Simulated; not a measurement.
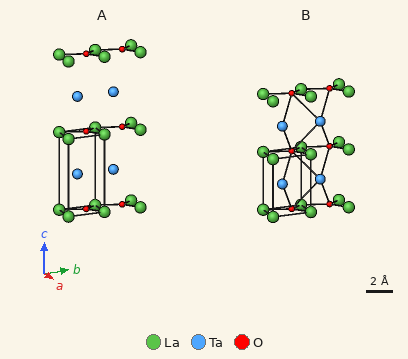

Two geometries of a crystal of LaTaO (a generated structure, set up in P-6m2) (coarse preliminary run), drawn at one scale. One is the start of a relaxation, the other its converged end. Style: ball-and-stick. Shown: the cell of the calculation, repeated 1 × 2 × 2 with one cell outlined, slightly off an axis.

Method: DFT PBE, scalar-relativistic, plane waves, PAW. Set-up: plane-wave cutoff 420 eV; k-point mesh 6 × 6 × 4; occupations gaussian; smearing width 0.1 eV; collinear spin; cell and atoms relaxed; force threshold 0.04 eV/Å; at most 70 steps.

Which of the two is the end point?

Answer. Structure A is the relaxed one. The energy falls by 246 meV per atom in 9 accepted moves (13 points after the start). All forces vanish by symmetry, so only the cell relaxes. Pressure: 3.43 GPa at the start and 0.20 GPa at the end. The line search rejected the trial step at point 9 of the run. The SCF was repeated 3 times at an unchanged geometry on a basis and grid sized afresh for the cell, which shifted the energy by 32.0 meV per atom at most. No atom moves by more than 0.005 Å relative to the cell. Cell: a = b 4.020 → 3.817 Å (−5.1 %), c 4.663 → 6.257 Å (+34.2 %). Volume +20.9 %. Near-neighbour distances that change, for instance: La–Ta 3.290 → 3.826 Å, O–Ta 3.290 → 3.826 Å, La–O 2.321 → 2.203 Å. The space group stays P-6m2 (No. 187). Cost: 110 s on 1 thread of Arm Neoverse V2, on a shared host, peak memory 0.4 GiB.
